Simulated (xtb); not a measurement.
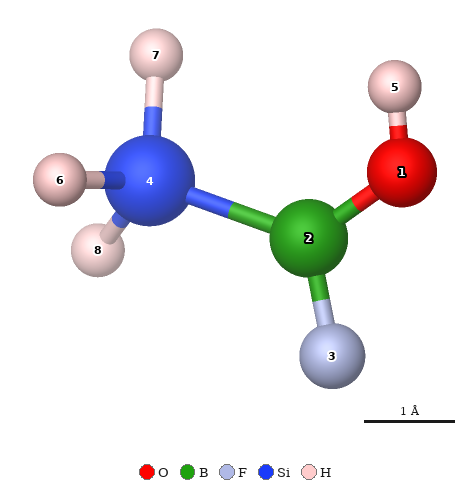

*The structure as given in the input (ball-and-stick view, seen at a tilt; atoms are numbered from 1 in the order of the input).*

Bond lengths as drawn: B–F 1.34 Å, B–O 1.34 Å, B–Si 1.98 Å, H–O 0.96 Å and H–Si 1.46 to 1.47 Å.

**Geometry relaxation of BSiH4OF (part 1 of 2)**

System: BSiH4OF.
Method: GFN2-xTB, GBSA solvent toluene (xtb 6.7.1).

The geometry was optimised with GFN2-xTB.

### Input (input.sdf)
```

     RDKit          3D

  8  7  0  0  0  0  0  0  0  0999 V2000
    1.7167    0.5564   -0.7950 O   0  0  0  0  0  0  0  0  0  0  0  0
    0.9703   -0.2636   -0.0440 B   0  0  0  0  0  0  0  0  0  0  0  0
    1.6887   -1.2531    0.5007 F   0  0  0  0  0  0  0  0  0  0  0  0
   -0.9788   -0.1442    0.3109 Si  0  0  0  0  0  4  0  0  0  0  0  0
    1.3003    1.2965   -1.2320 H   0  0  0  0  0  0  0  0  0  0  0  0
   -1.2854    0.5678    1.5588 H   0  0  0  0  0  0  0  0  0  0  0  0
   -1.6630    0.6227   -0.7457 H   0  0  0  0  0  0  0  0  0  0  0  0
   -1.6568   -1.4395    0.3905 H   0  0  0  0  0  0  0  0  0  0  0  0
  2  1  1  0
  3  2  1  0
  4  2  1  0
  5  1  1  0
  6  4  1  0
  7  4  1  0
  8  4  1  0
M  END
$$$$
```

### File detailed.inp
```
$chrg 0
$spin 0
$end
```

Hardware: 1 thread of Intel Xeon (Emerald Rapids), 192 GiB of memory available, shared host.

Run as:
```bash
xtb input.sdf --norestart --gbsa toluene bar1M --gfn 2 --input detailed.inp -o lax | tee input.out
```

### The program's output
```
* xtb version 6.7.1
   ID    Z sym.   atoms
    1    8 O      1
    2    5 B      2
    3    9 F      3
    4   14 Si     4
    5    1 H      5-8

           -------------------------------------------------
          |                Calculation Setup                |
           -------------------------------------------------

          program call               : xtb input.sdf --norestart --gbsa toluene bar1M --gfn 2 --input detailed.inp -o lax
          coordinate file            : input.sdf
          omp threads                :                     1

           -------------------------------------------------
          |                 G F N 2 - x T B                 |
           -------------------------------------------------

      * Hamiltonian:
        H0-scaling (s, p, d)           1.850000    2.230000    2.230000
        zeta-weighting                 0.500000
      * Dispersion:
        s8                             2.700000
        a1                             0.520000
        a2                             5.000000
        s9                             5.000000
      * Repulsion:
        kExp                           1.500000    1.000000
        rExp                           1.000000
      * Coulomb:
        alpha                          2.000000
        third order                    shell-resolved
        anisotropic                    true
        a3                             3.000000
        a5                             4.000000
        cn-shift                       1.200000
        cn-exp                         4.000000
        max-rad                        5.000000

      * Solvation model:               GBSA
        Solvent                        toluene
        Parameter file                 internal GFN2-xTB/GBSA
        Dielectric constant                7.0000E+00
        Reference state                gsolv [1 bar gas/1 M solution]
        Free energy shift                  7.5551E-03 Eh       4.7409E+00 kcal/mol
        Temperature                        2.9815E+02 K
        Density                            8.6700E-01 kg/L
        Solvent mass                       9.2140E+01 g/mol
        Interaction kernel             Still
        Born radius scaling (c1)           1.5686E+00
        Born radii integrator          GBOBC
        Born offset                        0.0000E+00 a0       0.0000E+00 AA
        H-bond correction              false
        Ion screening                  false
        Surface tension                    1.0000E-05 Eh       1.5569E+01 dyn/cm
        Grid points                               230 per atom

          ...................................................
          :                      SETUP                      :
          :.................................................:
          :  # basis functions                  26          :
          :  # atomic orbitals                  25          :
          :  # shells                           13          :
          :  # electrons                        24          :
          :  max. iterations                   250          :
          :  Hamiltonian                  GFN2-xTB          :
          :  restarted?                      false          :
          :  GBSA solvation                   true          :
          :  PC potential                    false          :
          :  electronic temp.          300.0000000     K    :
          :  accuracy                    1.0000000          :
          :  -> integral cutoff          0.2500000E+02      :
          :  -> integral neglect         0.1000000E-07      :
          :  -> SCF convergence          0.1000000E-05 Eh   :
          :  -> wf. convergence          0.1000000E-03 e    :
          :  Broyden damping             0.4000000          :
          :  net charge                          0          :
          :  unpaired electrons                  0          :
          ...................................................

 iter      E             dE          RMSdq      gap      omega  full diag
   1    -13.8162297 -0.138162E+02  0.796E+00    4.21       0.0  T
   2    -13.9401169 -0.123887E+00  0.578E+00    3.68       1.0  T
   3    -13.9499558 -0.983888E-02  0.289E+00    3.91       1.0  T
   4    -13.9478785  0.207723E-02  0.232E+00    3.93       1.0  T
   5    -13.9538398 -0.596125E-02  0.154E+00    3.97       1.0  T
   6    -13.9568000 -0.296019E-02  0.763E-02    4.01       1.0  T
   7    -13.9568384 -0.384296E-04  0.937E-02    4.00       1.0  T
   8    -13.9568532 -0.147715E-04  0.286E-02    4.00       1.2  T
   9    -13.9568549 -0.173131E-05  0.673E-03    4.00       5.3  T
  10    -13.9568549 -0.123412E-07  0.338E-03    4.00      10.5  T
  11    -13.9568549 -0.119523E-07  0.129E-03    4.00      27.4  T
  12    -13.9568549 -0.423339E-08  0.181E-04    4.00     195.3  T
  13    -13.9568549 -0.104718E-09  0.448E-05    4.00     789.1  T

   *** convergence criteria satisfied after 13 iterations ***

         #    Occupation            Energy/Eh            Energy/eV
      -------------------------------------------------------------
         1        2.0000           -0.8079995             -21.9868
       ...           ...                  ...                  ...
         6        2.0000           -0.5347684             -14.5518
         7        2.0000           -0.5327085             -14.4957
         8        2.0000           -0.5003295             -13.6147
         9        2.0000           -0.4919247             -13.3860
        10        2.0000           -0.4297153             -11.6931
        11        2.0000           -0.4295305             -11.6881
        12        2.0000           -0.3878038             -10.5527 (HOMO)
        13                         -0.2407910              -6.5523 (LUMO)
        14                         -0.1902748              -5.1776
        15                         -0.1602913              -4.3617
        16                         -0.1564107              -4.2562
        17                         -0.1026240              -2.7925
       ...                                ...                  ...
        25                          0.7103503              19.3296
      -------------------------------------------------------------
                  HL-Gap            0.1470129 Eh            4.0004 eV
             Fermi-level           -0.3142974 Eh           -8.5525 eV

 SCC (total)                   0 d,  0 h,  0 min,  0.004 sec
 SCC setup                      ...        0 min,  0.000 sec (  4.023%)
 Dispersion                     ...        0 min,  0.000 sec (  0.653%)
 classical contributions        ...        0 min,  0.000 sec (  0.259%)
 integral evaluation            ...        0 min,  0.001 sec ( 12.934%)
 iterations                     ...        0 min,  0.002 sec ( 56.936%)
 molecular gradient             ...        0 min,  0.001 sec ( 23.370%)
 printout                       ...        0 min,  0.000 sec (  1.628%)

         :::::::::::::::::::::::::::::::::::::::::::::::::::::
         ::                     SUMMARY                     ::
         :::::::::::::::::::::::::::::::::::::::::::::::::::::
         :: total energy             -13.876806442668 Eh    ::
         :: total w/o Gsasa/hb       -13.877389877709 Eh    ::
         :: gradient norm              0.009303517006 Eh/a0 ::
         :: HOMO-LUMO gap              4.000423806039 eV    ::
         ::.................................................::
         :: SCC energy               -13.956853081944 Eh    ::
         :: -> isotropic ES            0.070366727432 Eh    ::
         :: -> anisotropic ES          0.002015690993 Eh    ::
         :: -> anisotropic XC         -0.001381997153 Eh    ::
         :: -> dispersion             -0.003440754683 Eh    ::
         :: -> Gsolv                  -0.003237898523 Eh    ::
         ::    -> Gelec               -0.003821333564 Eh    ::
         ::    -> Gsasa               -0.006971691166 Eh    ::
         ::    -> Ghb                  0.000000000000 Eh    ::
         ::    -> Gshift               0.007555126208 Eh    ::
         :: repulsion energy           0.080046639277 Eh    ::
         :: add. restraining           0.000000000000 Eh    ::
         :: total charge               0.000000000000 e     ::
         :::::::::::::::::::::::::::::::::::::::::::::::::::::

      -----------------------------------------------------------
     |                   =====================                   |
     |                        A N C O P T                        |
     |                   =====================                   |
     |               Approximate Normal Coordinate               |
     |                Rational Function Optimizer                |
      -----------------------------------------------------------
      -----------------------------------------------------------
     |                   =====================                   |
     |                        A N C O P T                        |
     |                   =====================                   |
     |               Approximate Normal Coordinate               |
     |                Rational Function Optimizer                |
      -----------------------------------------------------------

          ...................................................
          :                      SETUP                      :
          :.................................................:
          :   optimization level               lax          :
          :   max. optcycles                   200          :
          :   ANC micro-cycles                  20          :
          :   degrees of freedom                18          :
          :.................................................:
          :   RF solver                   davidson          :
          :   write xtbopt.log                true          :
          :   linear?                        false          :
          :   energy convergence         0.2000000E-04 Eh   :
          :   grad. convergence          0.2500000E-02 Eh/α :
          :   maxmium RF displ.          1.0000000          :
          :   Hlow (freq-cutoff)         0.1000000E-01      :
          :   Hmax (freq-cutoff)         5.0000000          :
          :   S6 in model hess.         20.0000000          :
          ...................................................

generating ANC from exact Hessian ...
Using Lindh-Hessian (1995)
 Shifting diagonal of input Hessian by    7.7754067959269393E-003
 Lowest  eigenvalues of input Hessian
    0.000000    0.000000    0.000000    0.000000    0.000000    0.000000
    0.010000    0.014465    0.015280    0.023936    0.026935    0.029448
    0.040321    0.042703    0.060834    0.120405    0.254593    0.283651
 Highest eigenvalues
    0.490022    0.562153    0.584545    1.252922    1.447924    1.775650

........................................................................
.............................. CYCLE    1 ..............................
........................................................................

 iter      E             dE          RMSdq      gap      omega  full diag
   1    -13.9568549 -0.139569E+02  0.105E-05    4.00       0.0  T
   2    -13.9568549 -0.834888E-13  0.502E-06    4.00    7045.2  T
   3    -13.9568549 -0.177636E-14  0.402E-06    4.00    8800.2  T
     SCC iter.                  ...        0 min,  0.001 sec
     gradient                   ...        0 min,  0.001 sec
 * total energy  :   -13.8768064 Eh     change       -0.4757084E-11 Eh
   gradient norm :     0.0093033 Eh/α   predicted     0.0000000E+00 (-100.00%)
   displ. norm   :     0.0375032 α      lambda       -0.8885220E-04
   maximum displ.:     0.0327013 α      in ANC's #2, #5, #10, ...

........................................................................
.............................. CYCLE    2 ..............................
........................................................................

 iter      E             dE          RMSdq      gap      omega  full diag
   1    -13.9560444 -0.139560E+02  0.800E-02    4.00       0.0  T
   2    -13.9560460 -0.157441E-05  0.493E-02    4.00       1.0  T
   3    -13.9560455  0.410931E-06  0.180E-02    4.00       2.0  T
   4    -13.9560462 -0.697782E-06  0.538E-03    4.00       6.6  T
   5    -13.9560463 -0.406067E-07  0.172E-03    4.00      20.6  T
   6    -13.9560463 -0.139431E-08  0.332E-04    4.00     106.5  T
   7    -13.9560463 -0.209006E-10  0.137E-04    4.00     258.2  T
     SCC iter.                  ...        0 min,  0.001 sec
     gradient                   ...        0 min,  0.001 sec
 * total energy  :   -13.8768687 Eh     change       -0.6226103E-04 Eh
   gradient norm :     0.0050959 Eh/α   predicted    -0.4448907E-04 ( -28.54%)
   displ. norm   :     0.0416476 α      lambda       -0.5399335E-04
   maximum displ.:     0.0350239 α      in ANC's #2, #7, #4, ...

........................................................................
.............................. CYCLE    3 ..............................
........................................................................

 iter      E             dE          RMSdq      gap      omega  full diag
   1    -13.9553199 -0.139553E+02  0.464E-02    4.00       0.0  T
   2    -13.9553225 -0.261935E-05  0.325E-02    4.00       1.1  T
   3    -13.9553228 -0.258388E-06  0.170E-02    4.00       2.1  T
   4    -13.9553229 -0.565697E-07  0.104E-02    4.00       3.4  T
   5    -13.9553230 -0.109065E-06  0.252E-03    4.00      14.0  T
   6    -13.9553230 -0.468720E-08  0.479E-04    4.00      73.9  T
   7    -13.9553230 -0.883844E-10  0.176E-04    4.00     201.0  T
     SCC iter.                  ...        0 min,  0.001 sec
     gradient                   ...        0 min,  0.001 sec
 * total energy  :   -13.8768970 Eh     change       -0.2833093E-04 Eh
   gradient norm :     0.0013593 Eh/α   predicted    -0.2704383E-04 (  -4.54%)
   displ. norm   :     0.0265910 α      lambda       -0.8486656E-05
   maximum displ.:     0.0181395 α      in ANC's #2, #8, #7, ...

........................................................................
.............................. CYCLE    4 ..............................
........................................................................

 iter      E             dE          RMSdq      gap      omega  full diag
   1    -13.9554003 -0.139554E+02  0.463E-02    4.00       0.0  T
   2    -13.9554007 -0.415716E-06  0.295E-02    4.00       1.2  T
   3    -13.9554007  0.437563E-07  0.799E-03    4.00       4.4  T
   4    -13.9554008 -0.921442E-07  0.284E-03    4.00      12.5  T
   5    -13.9554008 -0.193049E-07  0.929E-04    4.00      38.1  T
   6    -13.9554008 -0.108642E-09  0.330E-04    4.00     107.2  T
     SCC iter.                  ...        0 min,  0.001 sec
     gradient                   ...        0 min,  0.001 sec
 * total energy  :   -13.8768971 Eh     change       -0.1005878E-06 Eh
   gradient norm :     0.0014213 Eh/α   predicted    -0.4243324E-05 (4118.53%)
   displ. norm   :     0.0120222 α      lambda       -0.6905561E-05
   maximum displ.:     0.0092647 α      in ANC's #8, #3, #2, ...

   *** GEOMETRY OPTIMIZATION CONVERGED AFTER 4 ITERATIONS ***
```

The xtb run behind this (8 atoms in its input) took 0.05 s of wall time on one thread of Intel Xeon Platinum 8559C (Emerald Rapids). The machine was shared, so the time is rough.
